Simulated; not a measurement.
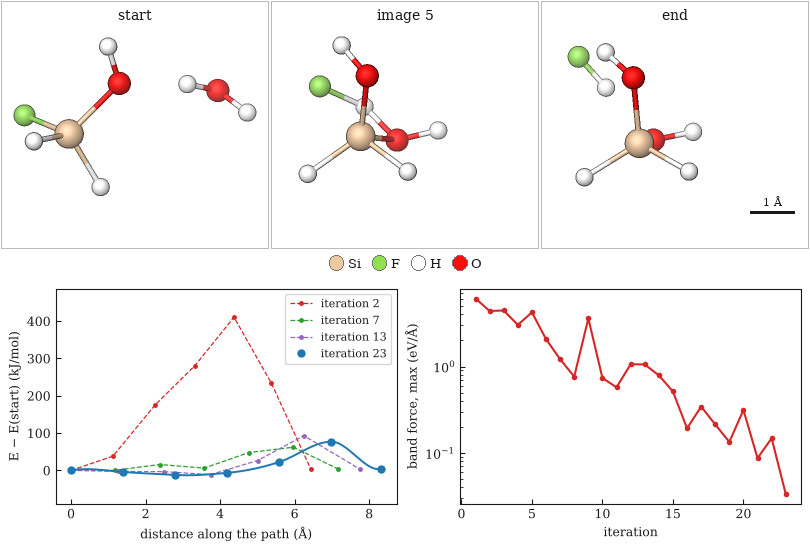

NEB run on SiH₅O₂F. Images are numbered from 0 (start) to 6 (end). The plot follows the band through its iterations. A ball-and-stick model, seen at a tilt.

All numbers below come from RKS PBE0-D4/def2-SVP. Set-up: 5 movable images; climbing image.

Q: Did the band converge, and can the barrier be trusted?

A: The run is converged, with reservations. The band converged in 23 iterations. The largest component of the band force went from 6.1 to 0.034 eV/Å. The climbing image converged on the top of the path. The largest force component is 0.78 eV/Å at the start and 0.59 eV/Å at the end; unless such forces sit on atoms held in place, that end is no minimum, and the barrier measured from it can be far off. The first iteration put the highest image at 651.0 kJ/mol. Relative to the start the highest point is image 5 at +77.0 kJ/mol and the end lies at +3.8 kJ/mol, but the profile dips to −12.3 kJ/mol at image 2 on the way, so an end point isn't at the bottom of its valley along this path.

The run behind this (9 atoms in its input) took 2.8 min on 3 threads of Intel Xeon at 2.3 GHz. Launch command: `dft run in.yaml --threads 3 --pin off --events-out ev --progress --plain --max-ram 6092MiB`. The host was shared, so the time is rough. The program was a development build.
